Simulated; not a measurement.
# SiGe₃: an alloy's bands

An alloy of Si and Ge with 75 % of Ge (SiGe₃, 16 atoms in one periodic arrangement; its atoms are relaxed, its cell lies between those of the end members). It has the diamond structure. Each dot is a level of the alloy's cell, equal ones taken together; its area is the share that it holds at that wave vector k of the small cell. Calculated with the LDA functional (a plane-wave cutoff of 420 eV and 4 × 4 × 4 k-points). Zero is the highest filled state on the path.

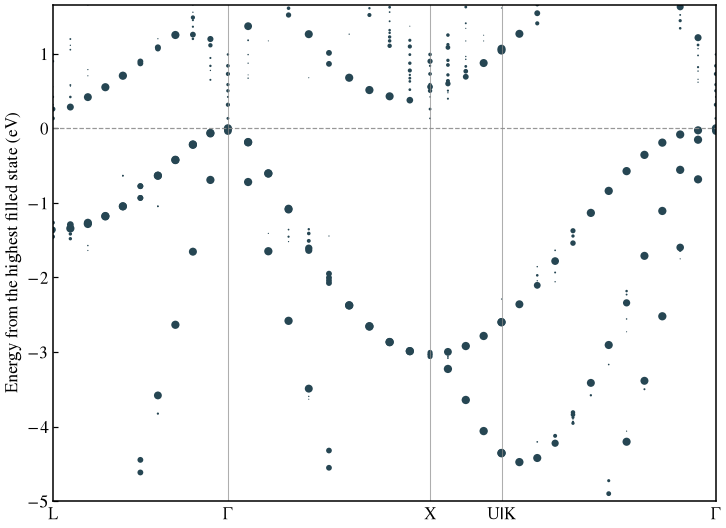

The table counts levels that hold over a fifth of a state; what lies within 0.08 eV is counted together and can hold more than one state. Of the labelled points, L has the lowest empty level, at 0.13 eV.

```
point  highest filled level (eV)  small-cell states held  lowest empty level (eV)  small-cell states held 
    L                      −1.26                    0.32                     0.13                     0.23
    Γ                       0.00                    2.66                     0.32                     0.25
    X                      −3.00                    1.98                     0.50                     0.74
    U                      −2.60                    0.98                     1.07                     0.95
    K                      −2.60                    0.96                     1.04                     0.94
```

Semilocal gaps are too small as a rule, and one small cell can't show the smooth broadening of a true random alloy. Spin–orbit coupling is left out.

Measured cost: 1.9 min on 4 threads of Arm Neoverse V1, shared host (SCF, states at listed k-points and DOS, LDA, SiGe3, 16 atoms, k-mesh 4×4×4, cutoff 420 eV).
